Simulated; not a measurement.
# GaH4N: molecular dynamics, part 2 of 2

Purpose: to follow the molecule's vibrations and see whether its bonds hold. The start is relaxed first. Runs: 100 steps of 0.5 fs at constant energy, with velocities drawn for 1000 K; 100 steps of 0.25 fs under a Nosé-Hoover thermostat at 1500 K; 100 steps of 1 fs at constant energy, with velocities drawn for 500 K.

RKS B3LYP/def2-SVP.

### Step 10. Positions and forces

Extended XYZ, with forces in eV/Å:

```xyz
6
time_fs=3.0 T=1181 dE=0.1657
Ga   -0.003   -0.010    0.021    1.976    1.065   -1.123
N    -0.001   -0.007    1.793   -0.194   -0.367   -0.288
H    -0.759   -0.017    2.417   -1.680   -0.214    0.733
H     0.767    0.286    2.319    1.997    0.392    0.883
H     1.503    0.380   -0.639   -1.141   -0.573    0.437
H    -1.325    0.155   -0.665   -0.957   -0.302   -0.642
6
time_fs=6.2 T=775 dE=0.3769
Ga   -0.002   -0.011    0.030    0.903    1.179   -3.357
N     0.016   -0.008    1.747    0.008    0.963    6.834
H    -0.889    0.008    2.321    1.517   -0.194   -1.213
H     0.782    0.289    2.496   -1.784   -1.025   -2.494
H     1.429    0.380   -0.664   -0.652   -0.504    0.217
H    -1.381    0.168   -0.703    0.008   -0.418    0.013
6
time_fs=9.5 T=1038 dE=0.2401
Ga   -0.001   -0.009    0.034   -0.841    0.803   -3.494
N     0.032   -0.003    1.744   -1.803   -0.204    2.659
H    -0.909    0.014    2.134    0.073   -0.125    0.308
H     0.668    0.208    2.473    1.101    0.089    0.541
H     1.297    0.331   -0.673    0.793   -0.138   -0.554
H    -1.440    0.140   -0.740    0.676   -0.426    0.540
6
time_fs=12.5 T=788 dE=0.3706
Ga    0.000   -0.007    0.034   -1.016    0.462   -2.761
N     0.036    0.001    1.759   -1.022   -0.403   -0.106
H    -0.922    0.008    1.983   -1.360   -0.019    1.522
H     0.650    0.134    2.496    1.462    0.234    1.652
H     1.238    0.272   -0.726    1.380    0.022   -0.895
H    -1.441    0.076   -0.731    0.555   -0.296    0.588
6
time_fs=15.5 T=758 dE=0.3882
Ga   -0.001   -0.004    0.030    0.929    0.396   -2.496
N     0.033    0.002    1.776   -0.334    0.124    3.503
H    -1.010    0.001    1.952    1.728   -0.007    1.216
H     0.731    0.079    2.626   -2.269   -0.231   -2.433
H     1.282    0.212   -0.846    0.138   -0.144    0.015
H    -1.398   -0.013   -0.674   -0.191   -0.137    0.195
6
time_fs=18.8 T=1252 dE=0.1334
Ga    0.000   -0.001    0.022    2.325    0.189   -1.376
N     0.027    0.004    1.815   -1.694   -0.020   -0.925
H    -0.973   -0.009    2.035    0.497   -0.051    0.911
H     0.649    0.003    2.585    0.665    0.050    0.772
H     1.345    0.134   -0.974   -0.869   -0.120    0.870
H    -1.373   -0.123   -0.595   -0.924   -0.049   -0.252
6
time_fs=22.0 T=1387 dE=0.0669
Ga    0.003    0.003    0.012    1.281   -0.272   -0.465
N     0.010    0.006    1.847    0.066    0.110   -1.584
H    -0.905   -0.024    2.214   -1.499   -0.073    0.534
H     0.630   -0.075    2.612    1.334    0.037    0.621
H     1.327    0.046   -1.020   -0.888    0.059    0.997
H    -1.428   -0.238   -0.536   -0.293    0.139   -0.104
6
time_fs=25.0 T=985 dE=0.2788
Ga    0.009    0.006    0.003   -0.834   -0.771    0.645
N    -0.008    0.008    1.869    0.339   -0.559    3.171
H    -0.931   -0.043    2.412    1.427    0.107   -1.457
H     0.726   -0.138    2.695   -1.551    0.603   -2.814
H     1.238   -0.032   -0.979    0.031    0.202    0.351
H    -1.505   -0.331   -0.491    0.588    0.418    0.103
```

On run 2: Against a set 1500 K the second half averages 1074 K, going from 788 to 985 K over that half; 38 meV/atom has gone into potential energy, and a thermostat that acts over some 100 fs has not made it up in 25 fs. The conserved energy strays from its start by at most 0.32 meV/atom, 0.4 % of the mean kinetic energy, which is good for a step of 0.25 fs. The bonding pattern survives the run.

### Step 11. Run 3

100 steps of 1 fs at constant energy, with velocities drawn for 500 K, from the relaxed start.

input.yaml reads:

```yaml
crystal:
  periodic: [false, false, false]
  atoms:
    - { symbol: Ga, position_ang: [0.0, 0.0, 0.012831] }
    - { symbol: "N", position_ang: [0.0, 0.0, 1.833147] }
    - { symbol: H, position_ang: [-0.83511, -0.074071, 2.405368] }
    - { symbol: H, position_ang: [0.83511, 0.074071, 2.405368] }
    - { symbol: H, position_ang: [1.394262, 0.123644, -0.688357] }
    - { symbol: H, position_ang: [-1.394262, -0.123644, -0.688357] }
basis:
  gaussian: { orbitals: def2-SVP }
hamiltonian:
  xc: b3lyp
md:
  timestep: 1.0
  n_steps: 100
  ensemble: nve
  temperature: 500.0
  initial_velocities: maxwell_boltzmann
  seed: 948138
```

The run is started by

```sh
> dft run input.yaml --threads 1 --pin off --max-ram 2048MiB --backend cpu --events-out ev --progress --plain --runs-dir out
```

Standard output, shortened:

```text
Warning: RAYON_NUM_THREADS=1 ignored (pool sized by the plan → 1); use --threads N
[...]
Functional definition: B3LYP
[...]
720 factors; integrals over basis functions are off by at most 3.3e-4 eV
[...]
mean field -53926.88278700 eV, -1981.7763894684 hartree, gradient 7.7e-6 eV, S^2 0.000000; 0 other end points of the search recorded, 0 dependent functions left out
[...]
reference -53926.88301313 eV, -1981.7763977784 hartree; 21, 21 occupied and 45, 45 virtual orbitals, 720 factors
md step     0: t =     0.00 fs  T =   500.0 K  F+E_penalty+E_count = -53926.88278700 eV  E_kin = 0.258520 eV  conserved = -53926.62426701 eV  (27 SCF iters)
[...]
md step    12: t =    12.00 fs  T =    38.4 K  F+E_penalty+E_count = -53926.63638540 eV  E_kin = 0.019867 eV  conserved = -53926.61651816 eV  (25 SCF iters)
[...]
md step    24: t =    24.00 fs  T =   406.7 K  F+E_penalty+E_count = -53926.83252715 eV  E_kin = 0.210257 eV  conserved = -53926.62226991 eV  (25 SCF iters)
[...]
md step    36: t =    36.00 fs  T =   154.6 K  F+E_penalty+E_count = -53926.70177246 eV  E_kin = 0.079926 eV  conserved = -53926.62184688 eV  (24 SCF iters)
[...]
md step    48: t =    48.00 fs  T =   313.8 K  F+E_penalty+E_count = -53926.77997388 eV  E_kin = 0.162235 eV  conserved = -53926.61773908 eV  (25 SCF iters)
md step    49: t =    49.00 fs  T =   305.1 K  F+E_penalty+E_count = -53926.77614657 eV  E_kin = 0.157732 eV  conserved = -53926.61841494 eV  (25 SCF iters)
md step    50: t =    50.00 fs  T =   323.9 K  F+E_penalty+E_count = -53926.78869858 eV  E_kin = 0.167489 eV  conserved = -53926.62120945 eV  (25 SCF iters)
```

### Step 12. The log goes on: dynamics from the start

The log, continued, shortened:

```text
md step    51: t =    51.00 fs  T =   301.3 K  F+E_penalty+E_count = -53926.77804643 eV  E_kin = 0.155762 eV  conserved = -53926.62228473 eV  (25 SCF iters)
[...]
md step    63: t =    63.00 fs  T =   269.8 K  F+E_penalty+E_count = -53926.75906608 eV  E_kin = 0.139480 eV  conserved = -53926.61958620 eV  (25 SCF iters)
[...]
md step    75: t =    75.00 fs  T =   197.3 K  F+E_penalty+E_count = -53926.72150953 eV  E_kin = 0.102003 eV  conserved = -53926.61950639 eV  (25 SCF iters)
[...]
md step    87: t =    87.00 fs  T =   342.2 K  F+E_penalty+E_count = -53926.79751102 eV  E_kin = 0.176925 eV  conserved = -53926.62058574 eV  (25 SCF iters)
[...]
md step    99: t =    99.00 fs  T =   118.0 K  F+E_penalty+E_count = -53926.67911381 eV  E_kin = 0.061005 eV  conserved = -53926.61810891 eV  (25 SCF iters)
[...]
md step   100: t =   100.00 fs  T =   109.8 K  F+E_penalty+E_count = -53926.67447484 eV  E_kin = 0.056775 eV  conserved = -53926.61770004 eV  (26 SCF iters)
Total energy: -53926.67469436 eV, -1981.7687422046 hartree
Atom 0 at    -0.001534    -0.004616     0.012499 Å, force    -0.022290     0.173771     0.213668 eV/Å
Atom 1 at     0.021638     0.016495     1.812674 Å, force    -1.869292    -0.155736    -1.020372 eV/Å
Atom 2 at    -0.888071    -0.070993     2.238469 Å, force    -0.177438    -0.049672     0.532261 eV/Å
Atom 3 at     0.742264     0.050449     2.464765 Å, force     1.642145     0.102250     1.362254 eV/Å
Atom 4 at     1.416199     0.227791    -0.484493 Å, force     0.495273    -0.011896    -0.713382 eV/Å
Atom 5 at    -1.464986    -0.117172    -0.477242 Å, force    -0.068398    -0.058716    -0.374429 eV/Å
Dipole moment:    -0.033649    -0.042488     0.174054 e Å
```

Wall time 2.2 min (1 thread of AMD EPYC 7R43 (Zen 3), shared host); peak memory 0.14 GiB.

### Step 13. What the atoms did

One step in 6; energies are changes from step 0:

```tsv
time (fs)	T (K)	potential energy change (meV/atom)	total energy change (meV/atom)
0.0	500	0.0	0.00
6.0	220	24.9	0.75
12.0	38	41.1	1.29
18.0	330	14.8	0.11
24.0	407	8.4	0.33
30.0	149	31.5	1.28
36.0	155	30.2	0.40
42.0	362	12.2	0.31
48.0	314	17.1	1.09
54.0	147	31.1	0.69
60.0	214	25.1	0.40
66.0	362	12.7	0.82
72.0	251	22.4	0.91
78.0	169	29.1	0.52
84.0	259	21.3	0.58
90.0	324	16.0	0.90
96.0	259	21.5	0.72
100.0	110	34.7	1.09
```

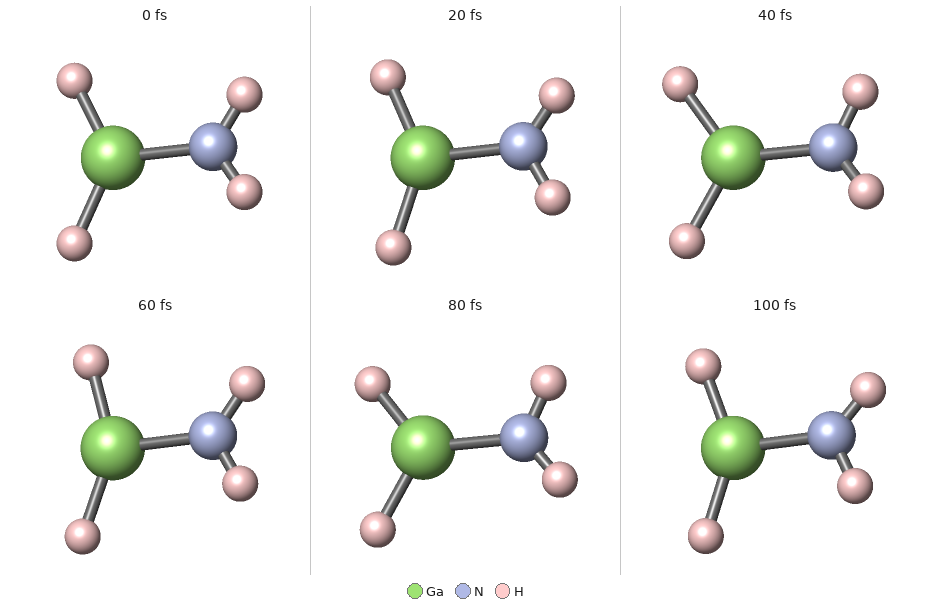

Six frames of the run, seen from a chosen angle. Sticks join atoms within a bonding distance in each frame.

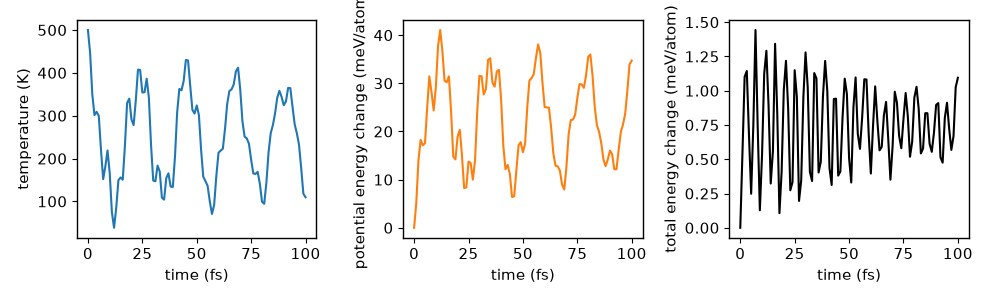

Traces against time; each panel has its own scale.

### Step 14. Positions and forces

Positions (Å) and forces (eV/Å):

```xyz
6
time_fs=12.0 T=38 dE=0.2464
Ga   -0.002    0.002    0.008   -0.170   -0.165    0.711
N     0.022   -0.001    1.823   -1.994   -0.234    1.360
H    -0.930   -0.132    2.289    1.894    0.325   -0.506
H     0.772    0.109    2.511   -0.289   -0.072   -0.331
H     1.436    0.045   -0.449    0.646    0.117   -0.803
H    -1.468   -0.168   -0.448   -0.089    0.029   -0.431
6
time_fs=25.0 T=354 dE=0.0824
Ga    0.003    0.002    0.011   -0.018   -0.121   -0.085
N    -0.009   -0.005    1.845    1.887    0.212   -1.487
H    -0.795   -0.080    2.410   -2.072   -0.181    1.118
H     0.802    0.117    2.435    0.348    0.014   -0.032
H     1.370    0.078   -0.815   -0.336    0.035    0.384
H    -1.421   -0.148   -0.668    0.191    0.042    0.101
6
time_fs=38.0 T=135 dE=0.1947
Ga    0.003   -0.002    0.018   -0.102    0.211   -1.002
N    -0.015   -0.004    1.841   -0.953   -0.001    0.317
H    -0.852   -0.011    2.482    1.389   -0.024   -1.014
H     0.876    0.087    2.311   -0.056    0.020    0.445
H     1.299    0.197   -0.956   -0.305   -0.149    0.857
H    -1.338   -0.101   -0.836    0.028   -0.057    0.397
6
time_fs=50.0 T=324 dE=0.0941
Ga   -0.003   -0.002    0.013    0.206    0.126   -0.128
N     0.015    0.001    1.810   -0.114    0.053    1.956
H    -0.849   -0.009    2.371    0.452   -0.080   -0.315
H     0.824    0.063    2.460   -0.659   -0.025   -0.855
H     1.446    0.204   -0.487    0.166   -0.055   -0.463
H    -1.409   -0.136   -0.627   -0.050   -0.019   -0.195
6
time_fs=62.0 T=223 dE=0.1494
Ga   -0.003    0.000    0.007    0.036   -0.111    0.914
N     0.014    0.006    1.840    0.649    0.110   -1.669
H    -0.818   -0.098    2.341   -1.609   -0.178    1.247
H     0.818    0.075    2.428    0.611    0.065    0.421
H     1.461    0.107   -0.427    0.356    0.075   -0.629
H    -1.426   -0.183   -0.577   -0.043    0.040   -0.284
6
time_fs=75.0 T=197 dE=0.1613
Ga    0.003    0.001    0.011   -0.169   -0.232   -0.233
N    -0.018    0.008    1.858   -0.311   -0.158    0.472
H    -0.801   -0.169    2.542    1.049    0.309   -1.234
H     0.873    0.113    2.351   -0.352   -0.069   -0.022
H     1.328    0.053   -0.912   -0.261    0.099    0.701
H    -1.351   -0.157   -0.803    0.044    0.050    0.317
6
time_fs=88.0 T=358 dE=0.0768
Ga    0.002   -0.003    0.019    0.197    0.176   -1.177
N    -0.008    0.013    1.819    1.718    0.212    0.239
H    -0.815   -0.139    2.374   -0.998   -0.145    0.608
H     0.833    0.103    2.412   -0.593   -0.090   -0.467
H     1.358    0.165   -0.862   -0.498   -0.093    0.594
H    -1.402   -0.092   -0.720    0.174   -0.061    0.204
6
time_fs=100.0 T=110 dE=0.2083
Ga   -0.002   -0.005    0.013   -0.022    0.174    0.214
N     0.022    0.017    1.813   -1.869   -0.156   -1.020
H    -0.888   -0.071    2.239   -0.177   -0.050    0.532
H     0.742    0.050    2.465    1.642    0.102    1.362
H     1.416    0.228   -0.484    0.495   -0.012   -0.713
H    -1.465   -0.117   -0.477   -0.068   -0.059   -0.374
```

On run 3: The temperature starts at 500 K and averages 243 K in the second half, where it ranges from 71 to 412 K. About half is expected from a start at a minimum: kinetic energy passes into potential energy until both shares match. The total energy strays from its start by at most 1.44 meV/atom, 6.7 % of the mean kinetic energy, which is poor: the step of 1 fs is too long for the fastest motion. No bond forms or breaks.

### Step 15. Outcome

What follows sums up all 2 parts.

| quantity | value |
| --- | --- |
| relaxation of the start | 5 moves, 0.319 eV lower |
| run 1: length | 100 steps of 0.5 fs |
| run 1: temperature, first and last step | 1000 and 594 K |
| run 1: temperature, second half | mean 503 K, from 241 to 785 K |
| run 1: potential energy, second half | +43 meV/atom from this run's first step |
| run 1: largest change of the total energy | 0.23 meV/atom |
| run 1: bonds formed or broken | 0 |
| run 2: length | 100 steps of 0.25 fs |
| run 2: temperature, first and last step | 1500 and 985 K |
| run 2: temperature, second half | mean 1074 K, from 754 to 1471 K |
| run 2: potential energy, second half | +38 meV/atom from this run's first step |
| run 2: largest change of the conserved energy | 0.32 meV/atom |
| run 2: bonds formed or broken | 0 |
| run 3: length | 100 steps of 1 fs |
| run 3: temperature, first and last step | 500 and 110 K |
| run 3: temperature, second half | mean 243 K, from 71 to 412 K |
| run 3: potential energy, second half | +23 meV/atom from this run's first step |
| run 3: largest change of the total energy | 1.44 meV/atom |
| run 3: bonds formed or broken | 0 |

What this shows: Mean temperatures of the second halves: 503 K, 1074 K, 243 K. No bond formed or broke in any run. Averages from a run of 100 fs with 6 atoms are rough. The nuclei move classically, without zero-point motion, which matters most for hydrogen.
